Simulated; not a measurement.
Run report: Sb, geometry relaxation (part 1 of 2)

System: Sb (Im-3m, 1 atom in the cell).
Method: DFT, r2SCAN, plane waves, PAW, no spin polarisation.

The structure is a generated one, with these elements put on the sites of a known structure type; it need not be a known phase. Figures and captions count atoms from 1; the log counts them from 0 in places.

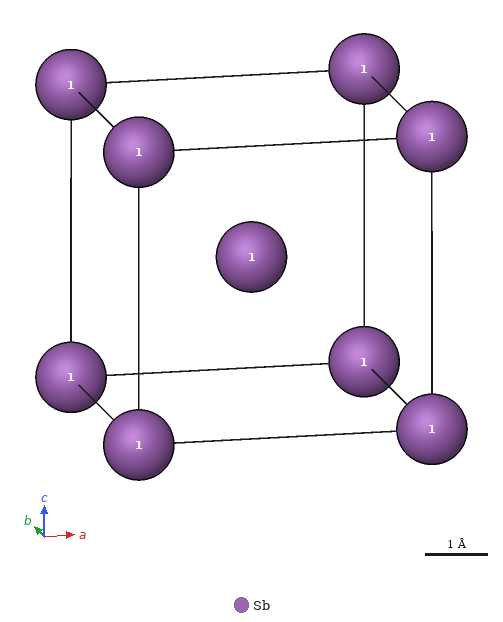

The starting structure (ball-and-stick view of the cell 2 times as large as that of the calculation, set on its symmetry axes, seen slightly off an axis; atoms are numbered from 1 in the order of the input).

Input file
```yaml
crystal:
  lattice:
    - [-2.440296, 2.440296, 2.440296]
    - [2.440296, -2.440296, 2.440296]
    - [2.440296, 2.440296, -2.440296]
  atoms:
    - { symbol: Sb, position: [0.0, 0.0, 0.0] }
  symmetry: { tolerance: 0.0003 }
kpoints:
  mp_grid: { grid: [5, 5, 5], shift: [0.5, 0.5, 0.5] }
magnetization:
  spin_polarized: false
scf:
  occupations: { method: fermi_dirac }
hamiltonian:
  pseudopotentials: { kind: paw }
  xc: r2scan
basis:
  ecutwfc: 500
  xc_grid: 3
output:
  forces: true
  stress: true
  eigenvalues: true
  write_density: true
  write_potential: true
  elf: true
  volumetric_format: npy
relax:
  max_steps: 40
  cell: {}
```

Run as:
```bash
dft run input.yaml --threads 1 --pin off --max-ram 2560MiB --backend cpu --events-out ev --progress --plain --runs-dir out
```

The program's output
```
Engine: dft, x86_64-unknown-linux-gnu
Pseudopotentials: kind: paw
Pseudopotential: Sb, paw, valence charge 15, recommended cutoff 500 eV (meta_gga), Sb.paw
Functional definition: r2SCAN
  parameter k0 = 0.174
  parameter k1 = 0.065
  parameter a1 = 4.9479
  exchange = r2scan_x(k0 = k0, k1 = k1, a1 = a1)
  correlation = r2scan_c
Crystal: 1 atoms, lattice volume = 58.128 Å³
Basis set: ecut = 500 eV, 1481 PW (Γ), exchange–correlation on 96×96×96 points (27 copies of the dense FFT grid, shifted against one another)
Bands: 12, of which v1, the nominal top of the filled ones, is band 8 counted from 1 (7 counted from 0)
Symmetry: 48 space group operations
Space group: Im-3m (ITA 229), of the structure as read, at distance tolerance 1.2e-3 Å
k-points: 10 of 125
Non-local potential: Sb, projectors of the file, l = 0: 2, l = 1: 2, l = 2: 2, l = 3: 2
PAW form: soft (Blöchl's): semilocal exchange-correlation on the pseudo side does not see the compensation charge
PAW frozen core: Sb, regenerated for the run's functional (the file was generated under x = pbe(κ = 0.804, μ = 0.2195149727645171), c = pbe(β = 0.06672455060314922))
PAW one-centre angular grid: Sb, 590 points (default); XC on 160 Gauss nodes
Initial density: superposition of atomic densities (neutral atoms: chi_scale 0, normalization atom), corrected by the library's trained network
Initial wavefunctions: pseudopotential atomic-orbital guess
Functional: x = r2scan, c = r2scan; τ floored in thin density (d = 2e-4 eV/Å³)
SCF iter   1: F=—  HF=-6497.158371 eV  |F-HF|=—  |Δ(HF+E_count)|=         —  Δρ=3.58e-3  dr2=2.52e-3  dr2_τ=8.42e-4  ethr=1.77e-3  ⟨swp⟩=5.7  Hψ=797  notcnv=0
preconditioner: auto → Kerker (q_TF=auto, 2.177 Å⁻¹)  [metal: Δε(μ)=0.206 eV  Ē_g=9.471 eV  σ=0.100 eV  W_gap=0.46  n_scr=12 (ndim 8)  ℏωp=10.9 eV  f_vac=0.000  D(μ)=1.42/eV (n_scr^D=12)]
SCF iter   2: F=—  HF=-6497.179489 eV  |F-HF|=—  |Δ(HF+E_count)|=   2.11e-2  Δρ=1.87e-3  dr2=9.06e-4  dr2_τ=2.14e-5  ethr=1.68e-5  ⟨swp⟩=2.4  Hψ=317  notcnv=0
SCF iter   3: F=—  HF=-6497.180154 eV  |F-HF|=—  |Δ(HF+E_count)|=   6.65e-4  Δρ=5.32e-4  dr2=8.53e-5  dr2_τ=2.51e-6  ethr=6.04e-6  ⟨swp⟩=1.9  Hψ=137  notcnv=0
SCF iter   4: F=—  HF=-6497.180208 eV  |F-HF|=—  |Δ(HF+E_count)|=   5.44e-5  Δρ=6.98e-5  dr2=2.65e-6  dr2_τ=8.41e-8  ethr=5.69e-7  ⟨swp⟩=2.0  Hψ=148  notcnv=0
SCF iter   5: F=—  HF=-6497.180209 eV  |F-HF|=—  |Δ(HF+E_count)|=   6.44e-7  Δρ=1.76e-5  dr2=3.12e-7  dr2_τ=1.81e-9  ethr=1.77e-8  ⟨swp⟩=3.0  Hψ=212  notcnv=0
SCF iter   6: F=-6497.180209 eV  HF=-6497.180209 eV  |F-HF|=1.41e-8  |Δ(HF+E_count)|=   2.56e-7  Δρ=3.88e-6  dr2=1.71e-8  dr2_τ=1.12e-10  ethr=6.67e-10  ⟨swp⟩=10.9  Hψ=900  notcnv=0
SCF 1 converged in 6 iterations: F = -6497.180209 eV  dr2 = 1.71e-8
  greatest PAW one-centre occupation: 0.994 electrons in one spin orbital (limit 2), on the Sb atom at site 0 (counted from 0), in its partial waves of l = 2
relax step   1: F+E_penalty+E_count = -6497.18020904 eV  Δ(F+E_penalty+E_count) = +0.000e0 eV  max|allowed force component| = 0.000e0 eV/Å  Δτ_max = 0.0000 Å  P = -8.008 GPa  Ω = 58.128 Å³  (6 SCF iters, dr2 threshold 1.00e-7 eV, accepted)
Crystal: 1 atoms, lattice volume = 50.035 Å³
Basis set: ecut = 500 eV, 1253 PW (Γ), exchange–correlation on 96×96×96 points (27 copies of the dense FFT grid, shifted against one another)
Initial density: handed on by an earlier stage of this run
Initial wavefunctions: those handed on with the density
iter 1 solved again at ethr=4.69e-6 eV; its pass at ethr=3.10e-3 eV (dr2=7.04e-4 eV) is discarded
SCF iter   1: F=—  HF=-6497.554841 eV  |F-HF|=—  |Δ(HF+E_count)|=         —  Δρ=1.41e-3  dr2=6.13e-4  dr2_τ=5.20e-2  ethr=4.69e-6  ⟨swp⟩=2.4  Hψ=1140  notcnv=0
preconditioner: auto → Kerker (q_TF=auto, 2.232 Å⁻¹)  [metal: Δε(μ)=0.229 eV  Ē_g=10.165 eV  σ=0.100 eV  W_gap=0.50  n_scr=12 (ndim 8)  ℏωp=11.7 eV  f_vac=0.000  D(μ)=1.24/eV (n_scr^D=12)]
SCF iter   2: F=—  HF=-6497.614667 eV  |F-HF|=—  |Δ(HF+E_count)|=   5.98e-2  Δρ=6.34e-4  dr2=2.16e-4  dr2_τ=1.43e-5  ethr=4.09e-6  ⟨swp⟩=3.0  Hψ=279  notcnv=0
preconditioner: auto → none  [insulator: Δε(μ)=0.242 eV  Ē_g=10.070 eV  σ=0.100 eV  W_gap=0.53  n_scr=12 (ndim 8)  ℏωp=11.7 eV  f_vac=0.000  D(μ)=1.24/eV (n_scr^D=12)  ε∞_Penn≈2.4]
SCF iter   3: F=—  HF=-6497.614873 eV  |F-HF|=—  |Δ(HF+E_count)|=   2.06e-4  Δρ=3.82e-4  dr2=6.42e-5  dr2_τ=1.15e-6  ethr=1.44e-6  ⟨swp⟩=2.1  Hψ=147  notcnv=0
SCF iter   4: F=—  HF=-6497.614940 eV  |F-HF|=—  |Δ(HF+E_count)|=   6.70e-5  Δρ=3.92e-5  dr2=5.75e-7  dr2_τ=1.37e-8  ethr=4.28e-7  ⟨swp⟩=2.0  Hψ=148  notcnv=0
SCF iter   5: F=-6497.614944 eV  HF=-6497.614944 eV  |F-HF|=3.86e-7  |Δ(HF+E_count)|=   3.88e-6  Δρ=1.45e-5  dr2=4.79e-8  dr2_τ=1.73e-9  ethr=6.67e-10  ⟨swp⟩=12.8  Hψ=1037  notcnv=0
SCF 2 converged in 5 iterations: F = -6497.614944 eV  dr2 = 4.79e-8
relax step   2: F+E_penalty+E_count = -6497.61494398 eV  Δ(F+E_penalty+E_count) = -4.347e-1 eV  max|allowed force component| = 0.000e0 eV/Å  Δτ_max = 0.0000 Å  P = -9.150 GPa  Ω = 50.035 Å³  energy of the carried Pulay correction = +1.603e-4 eV  (5 SCF iters, dr2 threshold 1.00e-7 eV, accepted)
Crystal: 1 atoms, lattice volume = 42.730 Å³
Basis set: ecut = 500 eV, 1061 PW (Γ), exchange–correlation on 96×96×96 points (27 copies of the dense FFT grid, shifted against one another)
iter 1 solved again at ethr=5.04e-6 eV; its pass at ethr=3.10e-3 eV (dr2=7.57e-4 eV) is discarded
SCF iter   1: F=—  HF=-6497.968793 eV  |F-HF|=—  |Δ(HF+E_count)|=         —  Δρ=1.50e-3  dr2=6.80e-4  dr2_τ=5.85e-2  ethr=5.04e-6  ⟨swp⟩=2.4  Hψ=1141  notcnv=0
preconditioner: auto → none  [insulator: Δε(μ)=0.234 eV  Ē_g=10.814 eV  σ=0.100 eV  W_gap=0.51  n_scr=12 (ndim 8)  ℏωp=12.7 eV  f_vac=0.000  D(μ)=1.25/eV (n_scr^D=12)  ε∞_Penn≈2.4]
SCF iter   2: F=—  HF=-6498.045307 eV  |F-HF|=—  |Δ(HF+E_count)|=   7.65e-2  Δρ=6.89e-4  dr2=2.08e-4  dr2_τ=1.36e-5  ethr=4.53e-6  ⟨swp⟩=3.0  Hψ=292  notcnv=0
SCF iter   3: F=—  HF=-6498.045570 eV  |F-HF|=—  |Δ(HF+E_count)|=   2.63e-4  Δρ=4.83e-4  dr2=8.92e-5  dr2_τ=1.80e-6  ethr=1.39e-6  ⟨swp⟩=2.1  Hψ=160  notcnv=0
SCF iter   4: F=—  HF=-6498.045681 eV  |F-HF|=—  |Δ(HF+E_count)|=   1.11e-4  Δρ=1.05e-4  dr2=3.39e-6  dr2_τ=5.43e-8  ethr=5.95e-7  ⟨swp⟩=3.0  Hψ=205  notcnv=0
SCF iter   5: F=—  HF=-6498.045690 eV  |F-HF|=—  |Δ(HF+E_count)|=   8.90e-6  Δρ=8.88e-5  dr2=1.84e-6  dr2_τ=5.84e-8  ethr=2.26e-8  ⟨swp⟩=2.0  Hψ=150  notcnv=0
SCF iter   6: F=-6498.045695 eV  HF=-6498.045695 eV  |F-HF|=4.86e-8  |Δ(HF+E_count)|=   5.25e-6  Δρ=1.22e-5  dr2=4.82e-8  dr2_τ=1.06e-9  ethr=6.67e-10  ⟨swp⟩=9.0  Hψ=1017  notcnv=0
SCF 3 converged in 6 iterations: F = -6498.045695 eV  dr2 = 4.82e-8
relax step   3: F+E_penalty+E_count = -6498.04569539 eV  Δ(F+E_penalty+E_count) = -4.308e-1 eV  max|allowed force component| = 0.000e0 eV/Å  Δτ_max = 0.0000 Å  P = -9.560 GPa  Ω = 42.730 Å³  energy of the carried Pulay correction = +3.272e-4 eV  (6 SCF iters, dr2 threshold 1.00e-7 eV, accepted)
Crystal: 1 atoms, lattice volume = 36.173 Å³
Basis set: ecut = 500 eV, 935 PW (Γ), exchange–correlation on 96×96×96 points (27 copies of the dense FFT grid, shifted against one another)
iter 1 solved again at ethr=5.95e-6 eV; its pass at ethr=3.10e-3 eV (dr2=8.93e-4 eV) is discarded
SCF iter   1: F=—  HF=-6498.323764 eV  |F-HF|=—  |Δ(HF+E_count)|=         —  Δρ=1.56e-3  dr2=8.51e-4  dr2_τ=6.68e-2  ethr=5.95e-6  ⟨swp⟩=2.5  Hψ=1197  notcnv=0
preconditioner: auto → none  [insulator: Δε(μ)=0.231 eV  Ē_g=11.578 eV  σ=0.100 eV  W_gap=0.52  n_scr=12 (ndim 8)  ℏωp=13.8 eV  f_vac=0.000  D(μ)=1.48/eV (n_scr^D=12)  ε∞_Penn≈2.4]
SCF iter   2: F=—  HF=-6498.418842 eV  |F-HF|=—  |Δ(HF+E_count)|=   9.51e-2  Δρ=9.66e-4  dr2=3.09e-4  dr2_τ=1.39e-5  ethr=5.68e-6  ⟨swp⟩=3.0  Hψ=302  notcnv=0
SCF iter   3: F=—  HF=-6498.419335 eV  |F-HF|=—  |Δ(HF+E_count)|=   4.93e-4  Δρ=6.90e-4  dr2=1.51e-4  dr2_τ=1.83e-6  ethr=2.06e-6  ⟨swp⟩=2.2  Hψ=161  notcnv=0
SCF iter   4: F=—  HF=-6498.419528 eV  |F-HF|=—  |Δ(HF+E_count)|=   1.93e-4  Δρ=3.49e-4  dr2=4.46e-5  dr2_τ=2.81e-7  ethr=1.01e-6  ⟨swp⟩=2.2  Hψ=158  notcnv=0
SCF iter   5: F=—  HF=-6498.419548 eV  |F-HF|=—  |Δ(HF+E_count)|=   2.01e-5  Δρ=2.78e-4  dr2=1.67e-5  dr2_τ=4.63e-7  ethr=2.97e-7  ⟨swp⟩=2.0  Hψ=149  notcnv=0
SCF iter   6: F=—  HF=-6498.419571 eV  |F-HF|=—  |Δ(HF+E_count)|=   2.34e-5  Δρ=1.77e-4  dr2=6.81e-6  dr2_τ=1.64e-7  ethr=1.12e-7  ⟨swp⟩=2.0  Hψ=139  notcnv=0
SCF iter   7: F=—  HF=-6498.419583 eV  |F-HF|=—  |Δ(HF+E_count)|=   1.13e-5  Δρ=4.84e-5  dr2=5.04e-7  dr2_τ=1.19e-8  ethr=4.54e-8  ⟨swp⟩=3.0  Hψ=202  notcnv=0
SCF iter   8: F=-6498.419584 eV  HF=-6498.419584 eV  |F-HF|=1.05e-8  |Δ(HF+E_count)|=   7.98e-7  Δρ=6.46e-6  dr2=9.10e-9  dr2_τ=2.09e-10  ethr=6.67e-10  ⟨swp⟩=7.3  Hψ=867  notcnv=0
SCF 4 converged in 8 iterations: F = -6498.419584 eV  dr2 = 9.10e-9
relax step   4: F+E_penalty+E_count = -6498.41958359 eV  Δ(F+E_penalty+E_count) = -3.739e-1 eV  max|allowed force component| = 0.000e0 eV/Å  Δτ_max = 0.0000 Å  P = -8.309 GPa  Ω = 36.173 Å³  energy of the carried Pulay correction = +4.989e-4 eV  (8 SCF iters, dr2 threshold 1.00e-7 eV, accepted)
Crystal: 1 atoms, lattice volume = 30.323 Å³
Basis set: ecut = 500 eV, 767 PW (Γ), exchange–correlation on 96×96×96 points (27 copies of the dense FFT grid, shifted against one another)
iter 1 solved again at ethr=4.24e-6 eV; its pass at ethr=3.10e-3 eV (dr2=6.36e-4 eV) is discarded
SCF iter   1: F=—  HF=-6498.546088 eV  |F-HF|=—  |Δ(HF+E_count)|=         —  Δρ=1.35e-3  dr2=5.87e-4  dr2_τ=7.78e-2  ethr=4.24e-6  ⟨swp⟩=2.5  Hψ=1196  notcnv=0
preconditioner: auto → Kerker (q_TF=auto, 2.426 Å⁻¹)  [metal: Δε(μ)=0.135 eV  Ē_g=12.547 eV  σ=0.100 eV  W_gap=0.32  n_scr=12 (ndim 8)  ℏωp=15.1 eV  f_vac=0.000  D(μ)=1.89/eV (n_scr^D=18)]
SCF iter   2: F=—  HF=-6498.658502 eV  |F-HF|=—  |Δ(HF+E_count)|=   1.12e-1  Δρ=1.52e-3  dr2=5.41e-4  dr2_τ=1.36e-5  ethr=3.91e-6  ⟨swp⟩=3.0  Hψ=307  notcnv=0
SCF iter   3: F=—  HF=-6498.659318 eV  |F-HF|=—  |Δ(HF+E_count)|=   8.16e-4  Δρ=1.19e-3  dr2=3.45e-4  dr2_τ=2.83e-6  ethr=3.60e-6  ⟨swp⟩=2.0  Hψ=153  notcnv=0
SCF iter   4: F=—  HF=-6498.659478 eV  |F-HF|=—  |Δ(HF+E_count)|=   1.60e-4  Δρ=1.05e-3  dr2=2.90e-4  dr2_τ=1.91e-6  ethr=2.30e-6  ⟨swp⟩=1.0  Hψ=120  notcnv=0
SCF iter   5: F=—  HF=-6498.659627 eV  |F-HF|=—  |Δ(HF+E_count)|=   1.49e-4  Δρ=7.12e-4  dr2=1.37e-4  dr2_τ=1.42e-6  ethr=1.93e-6  ⟨swp⟩=1.0  Hψ=120  notcnv=0
SCF iter   6: F=—  HF=-6498.659262 eV  |F-HF|=—  |Δ(HF+E_count)|=   3.64e-4  Δρ=1.41e-3  dr2=3.65e-4  dr2_τ=1.19e-5  ethr=9.16e-7  ⟨swp⟩=2.0  Hψ=200  notcnv=0  recentre
SCF iter   7: F=—  HF=-6498.659611 eV  |F-HF|=—  |Δ(HF+E_count)|=   3.49e-4  Δρ=8.84e-4  dr2=1.44e-4  dr2_τ=4.77e-6  ethr=9.16e-7  ⟨swp⟩=2.7  Hψ=183  notcnv=0
SCF iter   8: F=—  HF=-6498.659783 eV  |F-HF|=—  |Δ(HF+E_count)|=   1.71e-4  Δρ=7.28e-4  dr2=9.84e-5  dr2_τ=2.49e-6  ethr=9.16e-7  ⟨swp⟩=1.8  Hψ=137  notcnv=0
SCF iter   9: F=—  HF=-6498.659867 eV  |F-HF|=—  |Δ(HF+E_count)|=   8.43e-5  Δρ=3.45e-4  dr2=2.20e-5  dr2_τ=5.54e-7  ethr=6.56e-7  ⟨swp⟩=3.0  Hψ=200  notcnv=0
SCF iter  10: F=—  HF=-6498.659895 eV  |F-HF|=—  |Δ(HF+E_count)|=   2.76e-5  Δρ=4.79e-5  dr2=4.47e-7  dr2_τ=1.69e-8  ethr=1.46e-7  ⟨swp⟩=2.6  Hψ=194  notcnv=0
SCF iter  11: F=-6498.659895 eV  HF=-6498.659895 eV  |F-HF|=1.43e-9  |Δ(HF+E_count)|=   4.07e-7  Δρ=3.21e-6  dr2=2.27e-9  dr2_τ=9.86e-11  ethr=6.67e-10  ⟨swp⟩=7.5  Hψ=876  notcnv=0
SCF 5 converged in 11 iterations: F = -6498.659895 eV  dr2 = 2.27e-9
relax step   5: F+E_penalty+E_count = -6498.65989499 eV  Δ(F+E_penalty+E_count) = -2.403e-1 eV  max|allowed force component| = 0.000e0 eV/Å  Δτ_max = 0.0000 Å  P = -4.128 GPa  Ω = 30.323 Å³  energy of the carried Pulay correction = +6.732e-4 eV  (11 SCF iters, dr2 threshold 1.00e-7 eV, accepted)
Crystal: 1 atoms, lattice volume = 26.170 Å³
Basis set: ecut = 500 eV, 675 PW (Γ), exchange–correlation on 96×96×96 points (27 copies of the dense FFT grid, shifted against one another)
iter 1 solved again at ethr=1.84e-6 eV; its pass at ethr=3.10e-3 eV (dr2=2.77e-4 eV) is discarded
SCF iter   1: F=—  HF=-6498.578055 eV  |F-HF|=—  |Δ(HF+E_count)|=         —  Δρ=1.12e-3  dr2=2.42e-4  dr2_τ=5.80e-2  ethr=1.84e-6  ⟨swp⟩=2.1  Hψ=1144  notcnv=0
preconditioner: auto → Kerker (q_TF=auto, 2.487 Å⁻¹)  [metal: Δε(μ)=0.074 eV  Ē_g=13.411 eV  σ=0.100 eV  W_gap=0.18  n_scr=12 (ndim 8)  ℏωp=16.2 eV  f_vac=0.000  D(μ)=1.74/eV (n_scr^D=18)]
SCF iter   2: F=—  HF=-6498.681188 eV  |F-HF|=—  |Δ(HF+E_count)|=   1.03e-1  Δρ=1.73e-3  dr2=4.87e-4  dr2_τ=8.73e-6  ethr=1.61e-6  ⟨swp⟩=3.1  Hψ=307  notcnv=0
SCF iter   3: F=—  HF=-6498.682022 eV  |F-HF|=—  |Δ(HF+E_count)|=   8.33e-4  Δρ=1.08e-3  dr2=2.06e-4  dr2_τ=2.17e-6  ethr=1.61e-6  ⟨swp⟩=2.0  Hψ=156  notcnv=0
SCF iter   4: F=—  HF=-6498.682342 eV  |F-HF|=—  |Δ(HF+E_count)|=   3.20e-4  Δρ=4.97e-4  dr2=5.29e-5  dr2_τ=3.30e-7  ethr=1.37e-6  ⟨swp⟩=2.0  Hψ=147  notcnv=0
SCF iter   5: F=—  HF=-6498.682381 eV  |F-HF|=—  |Δ(HF+E_count)|=   3.91e-5  Δρ=3.44e-4  dr2=1.87e-5  dr2_τ=4.50e-7  ethr=3.52e-7  ⟨swp⟩=2.0  Hψ=149  notcnv=0
SCF iter   6: F=—  HF=-6498.682411 eV  |F-HF|=—  |Δ(HF+E_count)|=   2.97e-5  Δρ=1.65e-4  dr2=4.61e-6  dr2_τ=8.19e-8  ethr=1.25e-7  ⟨swp⟩=2.0  Hψ=148  notcnv=0
SCF iter   7: F=—  HF=-6498.682417 eV  |F-HF|=—  |Δ(HF+E_count)|=   6.43e-6  Δρ=5.56e-5  dr2=5.15e-7  dr2_τ=8.77e-9  ethr=3.07e-8  ⟨swp⟩=3.0  Hψ=198  notcnv=0
SCF iter   8: F=-6498.682418 eV  HF=-6498.682418 eV  |F-HF|=3.62e-8  |Δ(HF+E_count)|=   9.46e-7  Δρ=1.14e-5  dr2=2.07e-8  dr2_τ=3.87e-10  ethr=6.67e-10  ⟨swp⟩=7.5  Hψ=790  notcnv=0
SCF 6 converged in 8 iterations: F = -6498.682418 eV  dr2 = 2.07e-8
relax step   6: F+E_penalty+E_count = -6498.68241819 eV  Δ(F+E_penalty+E_count) = -2.252e-2 eV  max|allowed force component| = 0.000e0 eV/Å  Δτ_max = 0.0000 Å  P = +3.457 GPa  Ω = 26.170 Å³  energy of the carried Pulay correction = +8.105e-4 eV  (8 SCF iters, dr2 threshold 1.00e-7 eV, accepted)
Crystal: 1 atoms, lattice volume = 27.912 Å³
Basis set: ecut = 500 eV, 683 PW (Γ), exchange–correlation on 96×96×96 points (27 copies of the dense FFT grid, shifted against one another)
iter 1 solved again at ethr=6.91e-7 eV; its pass at ethr=3.10e-3 eV (dr2=1.04e-4 eV) is discarded
```

Time and hardware: the run behind this needed 7 s of wall time on one thread (processor not recorded). The program was a development build.
